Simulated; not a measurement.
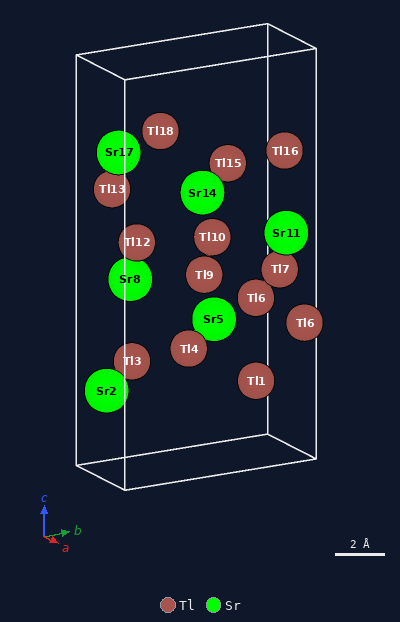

Fig. 1: The structure as given in the input (spheres-only view of the cell of the calculation, with the vacuum cut short, seen slightly off an axis; atoms are numbered from 1 in the order of the input).

Run report: SrTl$_{2}$, single-point calculation (part 1 of 2)

The run: single-point calculation of SrTl$_{2}$ (slab, 18 atoms in the cell). Method and program: DFT PBE, scalar-relativistic, plane waves, PAW, no spin polarisation.

It belongs to a series of runs on one base structure; here: (1 0 1) slab cut from the bulk. Figures and captions count atoms from 1; the log counts them from 0 in places.

**Input**
```yaml
crystal:
  lattice:
    - [5.2100323452, 0.0, 0.0]
    - [-2.6050161726, 9.5704820819, 0.0]
    - [0.0, 0.0, 25.2200058234]
  atoms:
    - { symbol: Tl, position: [0.8605516903, 0.7211033806, 0.2973829607] }
    - { symbol: Sr, position: [0.5139167105, 0.027833421, 0.30277988] }
    - { symbol: Tl, position: [0.1290739184, 0.2581478367, 0.3236789767] }
    - { symbol: Tl, position: [0.7043261868, 0.4086523736, 0.3607688314] }
    - { symbol: Sr, position: [0.3194833947, 0.6389667894, 0.381667928] }
    - { symbol: Tl, position: [0.9728484149, 0.9456968297, 0.3870648474] }
    - { symbol: Tl, position: [0.4716850587, 0.9433701174, 0.4551590567] }
    - { symbol: Sr, position: [0.1250500789, 0.2501001578, 0.460555976] }
    - { symbol: Tl, position: [0.7402072867, 0.4804145735, 0.4814550726] }
    - { symbol: Tl, position: [0.3154595552, 0.6309191104, 0.5185449274] }
    - { symbol: Sr, position: [0.9306167631, 0.8612335261, 0.539444024] }
    - { symbol: Tl, position: [0.5839817833, 0.1679635665, 0.5448409433] }
    - { symbol: Tl, position: [0.0828184271, 0.1656368541, 0.6129351526] }
    - { symbol: Sr, position: [0.7361834473, 0.4723668945, 0.618332072] }
    - { symbol: Tl, position: [0.3513406551, 0.7026813103, 0.6392311686] }
    - { symbol: Tl, position: [0.9265929236, 0.8531858472, 0.6763210233] }
    - { symbol: Sr, position: [0.5417501315, 0.0835002629, 0.69722012] }
    - { symbol: Tl, position: [0.1951151516, 0.3902303033, 0.7026170393] }
basis:
  ecutwfc: 420
kpoints:
  mp_grid: { grid: [7, 4, 1] }
hamiltonian:
  xc: pbe
scf:
  occupations: { method: gaussian, width: 0.1 }
output:
  forces: true
  eigenvalues: true
  write_density: true
  write_potential: true
  elf: true
  volumetric_format: npy
efield:
  axis: 3
  dipole_correction: true
  ramp_width: 0.04
```

Run on 4 threads of Arm Neoverse N1, 24 GiB of memory available, shared host.

Launched with:
```bash
dft run input.yaml --threads 4 --pin off --max-ram 10240MiB --backend cpu --events-out ev --progress --plain --runs-dir out
```

**The program's output**
```
Warning: crystal.symmetry: narrowed to the stabiliser of the k-point mesh — unitary ops 2 → 1; excluded 1 operation that carries a point of the 7×4×1 mesh (shift [0, 0, 0]) off the mesh (the run samples exactly the mesh kpoints.mp_grid names, as under crystal.symmetry.detect: false, and its converged state has the mesh's symmetry, not the crystal's; ε∞, the Born charges and the force constants of a linear response (`dielectric:` by the response, `phonons.method: dfpt`) are averaged over those of the crystal's operations that the state keeps within a tolerance, where `mesh_tensors`, `unaveraged_element` or `gamma_mean_max_change_ev_ang2` stands beside them; a row that `dielectric.field_direction` solves alone is averaged likewise, with nothing beside; a Γ-centred mesh of equal divisions is mapped onto itself by every operation and keeps the whole group, as does a half-shifted one under kpoints.further_shifts: images)
Engine: dft, aarch64-unknown-linux-gnu
Pseudopotentials: kind: paw
Pseudopotential: Tl, paw, valence charge 13, recommended cutoff 420 eV (normal), Tl.paw
Pseudopotential: Sr, paw, valence charge 10, recommended cutoff 420 eV (normal), Sr.paw
Functional definition: PBE
  parameter kappa = 0.804
  parameter beta = 0.06672455060314922
  exchange = pbe_x(kappa = kappa, mu = beta*pi^2/3)
  correlation = pbe_c(beta = beta)
Crystal: 18 atoms, lattice volume = 1257.533 Å³
Basis set: ecut = 420 eV, 24647 PW (Γ), exchange–correlation on 72×144×360 points (8 copies of the dense FFT grid, shifted against one another)
Bands: 130, of which v1, the nominal top of the filled ones, is band 108 counted from 1 (107 counted from 0)
Symmetry: 1 space group operations
k-points: 15 of 28 (time reversal used)
Non-local potential: Tl, projectors of the file, l = 0: 2, l = 1: 2, l = 2: 2, l = 3: 1
Non-local potential: Sr, projectors of the file, l = 0: 3, l = 1: 2, l = 2: 2
PAW form: soft (Blöchl's): semilocal exchange-correlation on the pseudo side does not see the compensation charge
PAW one-centre angular grid: Tl, 590 points (default); XC on 64 Gauss nodes
PAW one-centre angular grid: Sr, 110 points (default); XC on 64 Gauss nodes
Initial density: superposition of atomic densities (neutral atoms: chi_scale 0, normalization atom), corrected by the library's trained network
Initial wavefunctions: pseudopotential atomic-orbital guess
Functional: x = pbe(κ = 0.804, μ = 0.2195149727645171), c = pbe(β = 0.06672455060314922)
SCF iter   1: F=—  HF=-158597.729470 eV  |F-HF|=—  |Δ(HF+E_count)|=         —  Δρ=1.33e-3  dr2=3.53e-1  ethr=1.77e-3  p=0.000 e·Å  D=2.88e-12 V/Å  ΔV_dip=-0.00 eV  dr2_dipole=1.11e-9  V_vac-E_F(+/−)=3.27/3.27 eV  ⟨swp⟩=13.5  Hψ=10951  notcnv=0
efield: sawtooth ramp at fractional position 0.9800 (placed from the atoms, in the widest stretch of the axis that holds none; the zero of the levels goes with the place), width 0.0400; the density the first Hamiltonian is built on has a dipole p = 0.000 e·Å; the dipole correction subtracts the counter field D = 2.88e-12 V/Å, which shifts the + side's vacuum level by -0.00 eV against the − side's; the planar-averaged density in the ramp window peaks in size at 2.5e-6 e/Å³
preconditioner: auto → LDOS  [metal: Δε(μ)=0.019 eV  Ē_g=12.464 eV  σ=0.100 eV  W_gap=0.11  n_scr=178 (ndim 8)  ℏωp=15.0 eV  f_vac=0.474  D(μ)=18.89/eV (n_scr^D=112)  β→1.0]
SCF iter   2: F=—  HF=-158597.718538 eV  |F-HF|=—  |Δ(HF+E_count)|=   1.09e-2  Δρ=6.27e-4  dr2=3.25e-2  ethr=1.63e-4  p=0.000 e·Å  D=6.65e-7 V/Å  ΔV_dip=-0.00 eV  dr2_dipole=2.70e-9  V_vac-E_F(+/−)=3.29/3.29 eV  ⟨swp⟩=2.0  Hψ=2439  notcnv=0  defer=5
SCF iter   3: F=—  HF=-158597.718428 eV  |F-HF|=—  |Δ(HF+E_count)|=   1.10e-4  Δρ=4.94e-4  dr2=1.13e-2  ethr=1.51e-5  p=0.000 e·Å  D=1.22e-6 V/Å  ΔV_dip=-0.00 eV  dr2_dipole=3.36e-10  V_vac-E_F(+/−)=3.30/3.30 eV  ⟨swp⟩=2.5  Hψ=3170  notcnv=0  defer=5
SCF iter   4: F=—  HF=-158597.717163 eV  |F-HF|=—  |Δ(HF+E_count)|=   1.26e-3  Δρ=1.50e-4  dr2=8.01e-4  ethr=5.24e-6  p=0.000 e·Å  D=6.44e-7 V/Å  ΔV_dip=-0.00 eV  dr2_dipole=6.30e-10  V_vac-E_F(+/−)=3.31/3.31 eV  ⟨swp⟩=2.1  Hψ=2939  notcnv=0  defer=5
SCF iter   5: F=—  HF=-158597.717078 eV  |F-HF|=—  |Δ(HF+E_count)|=   8.49e-5  Δρ=5.51e-5  dr2=1.02e-4  ethr=3.71e-7  p=0.000 e·Å  D=4.59e-7 V/Å  ΔV_dip=-0.00 eV  dr2_dipole=3.14e-11  V_vac-E_F(+/−)=3.31/3.31 eV  ⟨swp⟩=2.0  Hψ=2993  notcnv=0  defer=5
SCF iter   6: F=—  HF=-158597.717083 eV  |F-HF|=—  |Δ(HF+E_count)|=   5.19e-6  Δρ=2.17e-5  dr2=1.63e-5  ethr=4.74e-8  p=0.000 e·Å  D=2.71e-7 V/Å  ΔV_dip=-0.00 eV  dr2_dipole=7.15e-12  V_vac-E_F(+/−)=3.31/3.31 eV  ⟨swp⟩=2.0  Hψ=2928  notcnv=0  defer=5
SCF iter   7: F=—  HF=-158597.717334 eV  |F-HF|=—  |Δ(HF+E_count)|=   2.51e-4  Δρ=1.01e-5  dr2=2.54e-6  ethr=7.55e-9  p=0.000 e·Å  D=1.03e-7 V/Å  ΔV_dip=-0.00 eV  dr2_dipole=9.78e-14  V_vac-E_F(+/−)=3.31/3.31 eV  ⟨swp⟩=2.0  Hψ=3102  notcnv=0  defer=7
SCF iter   8: F=—  HF=-158597.717334 eV  |F-HF|=—  |Δ(HF+E_count)|=   1.58e-8  Δρ=3.67e-6  dr2=4.09e-7  ethr=1.18e-9  p=0.000 e·Å  D=3.52e-8 V/Å  ΔV_dip=-0.00 eV  dr2_dipole=1.13e-13  V_vac-E_F(+/−)=3.31/3.31 eV  ⟨swp⟩=2.0  Hψ=2980  notcnv=0  defer=7
SCF iter   9: F=-158597.717334 eV  HF=-158597.717334 eV  |F-HF|=1.17e-8  |Δ(HF+E_count)|=   1.63e-7  Δρ=1.05e-6  dr2=3.70e-8  ethr=4.63e-11  p=0.000 e·Å  D=6.69e-9 V/Å  ΔV_dip=-0.00 eV  dr2_dipole=2.74e-13  V_vac-E_F(+/−)=3.31/3.31 eV  ⟨swp⟩=22.3  Hψ=19654  notcnv=0
SCF 1 converged in 9 iterations: F = -158597.717334 eV  dr2 = 3.70e-8
  greatest PAW one-centre occupation: 0.987 electrons in one spin orbital (limit 2), on the Sr atom at site 4 (counted from 0), in its partial waves of l = 0
WARN: The output density's exchange-correlation potential varies sharply where the density is thin. Do not read a vacuum level from v_tot or v_xc, or from such a field of the output density. On a cell that repeats whose density bears no net charge and no dipole along the vacuum's axis use v_es (v_loc + v_h of the components); under efield.dipole_correction with no amplitude use v_es + v_field, which holds any external_charges[].barrier, or the levels of the report's work_function block, which leave it out; under a non-zero efield.amplitude the vacuum is tilted and has no level; on a cell that repeats and bears such a dipole with no correction it is tilted too, and efield.dipole_correction with no amplitude gives each side of its ramp a level where efield: is served; in a cell that repeats whose density bears a net charge (total_charge, or a fill off its count) it is curved and has none; of a slab under crystal.periodic whose density bears no net charge use v_es, which has a level on each side, short of where the two are joined; of another it falls or rises all the way out and has none; of a slab beside external_charges read slab_vacuum_level instead, which it has where they leave it neutral. The grid or the basis barely resolves most such structure, and the values can differ between equally converged runs; as a rule a tighter scf.convergence.dr2_threshold does not remove it. Where the density itself ripples (under the LDA too) a higher basis.ecutwfc lessens it. The files hold the spikes' plane waves up to the density's cutoff. Files: v_tot_of_output_density and the like, and their columns of v_z.tsv (output.write_potential); v_xc_of_output_density and the like, and their columns of v_comp_z.tsv (output.write_potential_components). Measured: with its Gaussian average of σ = 0.25 Å subtracted twice, the exchange-correlation potential is over 0.1 eV at 1222 of the grid points where the equally averaged density (valence and model cores) is under 1e-3 e/Å³, and 0.807 eV at the most among them, at an averaged density of 1.7e-7 e/Å³. The input density's (outcome.potential() and, of a run that writes arrays, v_tot and v_xc) is over 0.1 eV, so measured, at 6 points of its own thin density, 0.138 eV at the most. See output.write_potential in the manual, Limitations
SCF converged after 9 iterations
Free energy (F): -158597.717334 eV
Harris-Foulkes:  -158597.717334 eV  (|F-HF|=1.17e-8)
Internal energy: -158597.620254 eV  (E = F + TS)
E sigma→0 (E₀):  -158597.668794 eV
Entropy (-TS):   -0.097080 eV (-5.393 meV/atom)
Fermi energy:    2.437099 eV
Dipole field:    D = 0.000000 V/Å  (p = 0.000002 e·Å, saw-weighted, corrected)
Work function:   Φ+ = 3.3126 eV   Φ− = 3.3126 eV
Levels:          The Fermi level and band energies are counted from a zero that moves with the ramp; work functions are not
--- Per-component energies (eV) ---
  E_band       = -2084.073622
  E_kinetic    = 5471.229673
  E_local      = -117449.569636  (includes V_loc(G=0)·N_el)
  E_nonlocal   = 5010.736077
  E_hartree    = 55542.056990
  E_xc         = -3797.220601
  E_vxc        = -2665.056251  (∫ρ·V_xc dr)
  E_paw        = -138149.198539  (= ΣΔE_a)
  E_vpaw       = -3535.540143  (= ΣTr[D̂ρ^β])
  E_aug_tail   = 0.000403  (compensation charges beyond the density's cutoff)
  E_efield     = 0.000000  (sawtooth field / dipole correction)
  E_vefield    = 0.000000  (∫n·V_field dr)
  E_ewald      = 34774.345379
  E_smearing   = -0.097080  (= −TS)
  E_closure    = -0.000000  (closes the sum)
  Σ components = -158597.717334   (vs F -158597.717334, Δ=0.00e0)
--- Forces (eV/Å), atoms counted from 1 ---
  atom   1  Tl    -0.00313579     0.00627716    -0.29577987
  atom   2  Sr     0.00064669    -0.01121696     0.11609429
  atom   3  Tl     0.00380587     0.05978667    -0.19204056
  atom   4  Tl    -0.00273370    -0.10317844    -0.17664697
  atom   5  Sr     0.00373175    -0.07426773     0.09927483
  atom   6  Tl    -0.00024939    -0.15282897     0.09278291
  atom   7  Tl    -0.00363193     0.14351865    -0.06916256
  atom   8  Sr    -0.00222974     0.01464093     0.14820727
  atom   9  Tl     0.00081757     0.09395937    -0.07414256
  atom  10  Tl    -0.00081756    -0.09395941     0.07414262
  atom  11  Sr     0.00222974    -0.01464095    -0.14820741
  atom  12  Tl     0.00363194    -0.14351868     0.06916254
  atom  13  Tl     0.00024941     0.15282888    -0.09278299
  atom  14  Sr    -0.00373170     0.07426774    -0.09927485
  atom  15  Tl     0.00273372     0.10317840     0.17664689
  atom  16  Tl    -0.00380584    -0.05978671     0.19204057
  atom  17  Sr    -0.00064672     0.01121691    -0.11609426
  atom  18  Tl     0.00313579    -0.00627713     0.29577994
  max |Σ_I F_I| component: 2.75e-7 eV/Å
--- Band table (eV; the first three rows and the last of 15) ---
```

Timing: the PBE single point behind this (18 atoms in its input) took 3.8 min (wall time) on 4 threads of Arm Neoverse N1. The machine was shared with other jobs. The program was a development build.
